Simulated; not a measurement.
# Calculations on CH$_{2}$F$_{3}$

Part 1: Relaxation

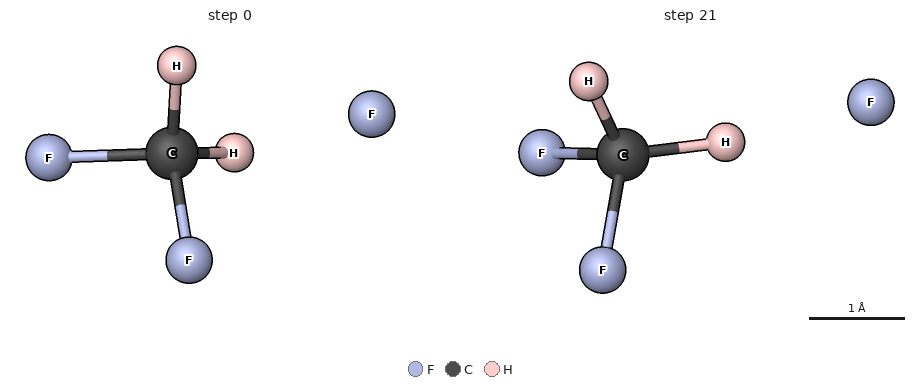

The structure of CH₂F₃ (charge −1) (started from a transition state, displaced along its imaginary mode) before (left) and after (right) a relaxation, at one scale.

The picture is a ball-and-stick view, seen at a tilt.

These are results of an electronic-structure code, RKS PBE0-D4/def2-TZVPD, not measurements.

The input:
```yaml
crystal:
  periodic: [false, false, false]
  atoms:
    - {symbol: F, position_ang: [-1.585540, -1.084263, -0.063742]}
    - {symbol: C, position_ang: [0.239191, 0.175538, 0.043379]}
    - {symbol: F, position_ang: [0.381619, -0.188893, -1.252033]}
    - {symbol: F, position_ang: [1.306362, 0.996127, 0.342132]}
    - {symbol: H, position_ang: [-0.679379, 0.810360, 0.195510]}
    - {symbol: H, position_ang: [0.337847, -0.708870, 0.734754]}
basis:
  gaussian: {orbitals: def2-TZVPD}
total_charge: -1
hamiltonian: {xc: pbe0, dispersion: d4}
relax: {f_tol: 0.005, max_steps: 200}
```

Summarise the run.

Answer. The atom that moves furthest after the best rigid fit is F1 (1.04 Å). Largest moves by element: F 1.04 Å, H 0.88 Å, C 0.22 Å. Among the contacts that change: C2–H5 1.127 → 1.098 Å, C2–F3 1.353 → 1.380 Å. Among the angles between lasting bonds that change: F4–C2–H6 105.4° → 111.9°, F3–C2–H5 111.5° → 106.4°. The energy falls by 0.503 eV in 20 accepted moves (21 points after the start). Largest force component: 1.4 eV/Å at the start, 0.0036 eV/Å at the end. The line search rejected the trial step at point 8 of the run, counted from 0. The forces were under the threshold at step 6 (counted from 0), but the run went on from there. The run took roughly 2.1 core-minutes on a shared host.

Part 2: Reaction

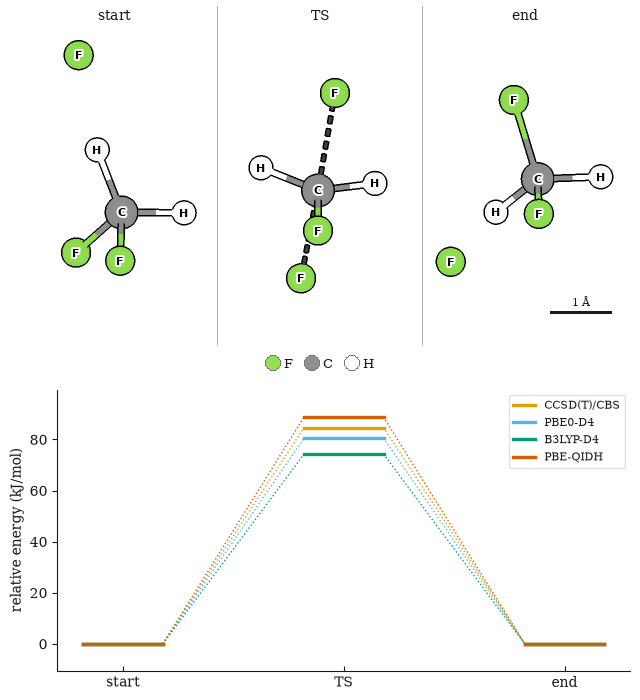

A reaction step of CH2F3 (charge −1), with its energy diagram. A ball-and-stick model, seen from a free direction. Dashed sticks mark bonds that form or break.

Stationary points at PBE0-D4/def2-TZVPD, single-point energies with CCSD(T)/CBS, PBE0-D4, B3LYP-D4, PBE-QIDH (def2-TZVPPD where no basis is named). The energies are electronic, without zero-point or thermal terms, and both ends are the minima reached downhill from the saddle, with any fragments still in contact. CCSD(T)/CBS stands for a frozen-core estimate: MP2 correlation extrapolated from def2-TZVPPD and def2-QZVPPD, CCSD(T) minus MP2 from the smaller set.

Q: Describe the step and its energetics.

A: From the start over the saddle to the end, a bond forms: C–F (2.73 → 1.80 → 1.38 Å). A bond breaks: C–F (1.38 → 1.80 → 2.73 Å). The saddle has one imaginary mode, 533i cm⁻¹. With CCSD(T)/CBS the barrier is 84.7 kJ/mol from the start and 84.7 kJ/mol from the end, and the end lies 0.0 kJ/mol above the start.

```
      level  barrier from the start (kJ/mol)  barrier from the end (kJ/mol)  the end less the start (kJ/mol)
CCSD(T)/CBS                             84.7                           84.7                              0.0
    PBE0-D4                             80.6                           80.6                              0.0
   B3LYP-D4                             74.3                           74.3                              0.0
   PBE-QIDH                             88.8                           88.8                              0.0
```

Against CCSD(T)/CBS, PBE0-D4 comes closest on the barrier from the start (−4.1 kJ/mol) and B3LYP-D4 misses most (−10.4 kJ/mol).

Part 3: Reaction

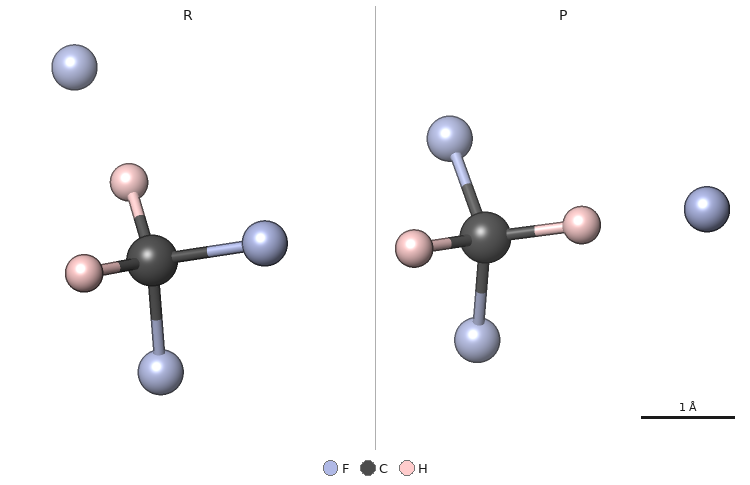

Reactant (R) and product (P) of one elementary step of CH2F3 (charge −1). A ball-and-stick model, seen from a free direction.

Stationary points at PBE0-D4/def2-TZVPD, single-point energies with PBE-QIDH, PBE-D4, wB97M-V, wB97X-V (def2-TZVPPD where no basis is named). The energies are electronic, without zero-point or thermal terms, and both ends are the minima reached downhill from the saddle, with any fragments still in contact.

Q: What is the transition state like, and how high is the barrier?

A: From R over the saddle to P, a bond forms: C–F (2.73 → 1.80 → 1.38 Å). A bond breaks: C–F (1.38 → 1.80 → 2.73 Å). The saddle has one imaginary mode, 533i cm⁻¹. With PBE-QIDH the barrier is 21.2 kcal/mol from R and 21.2 kcal/mol from P, and P lies 0.0 kcal/mol below R.

```csv
level,barrier from R (kcal/mol),barrier from P (kcal/mol),P less R (kcal/mol)
PBE-QIDH,21.2,21.2,0.0
PBE-D4,14.8,14.8,0.0
wB97M-V,18.7,18.7,0.0
wB97X-V,19.9,19.9,0.0
```

The saddle point in the same view, with dashed sticks for the bonds that form or break:

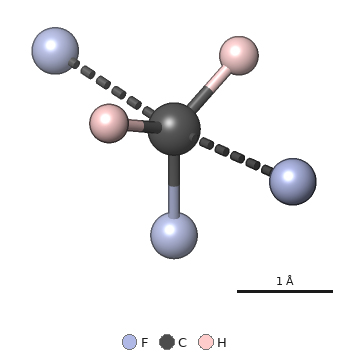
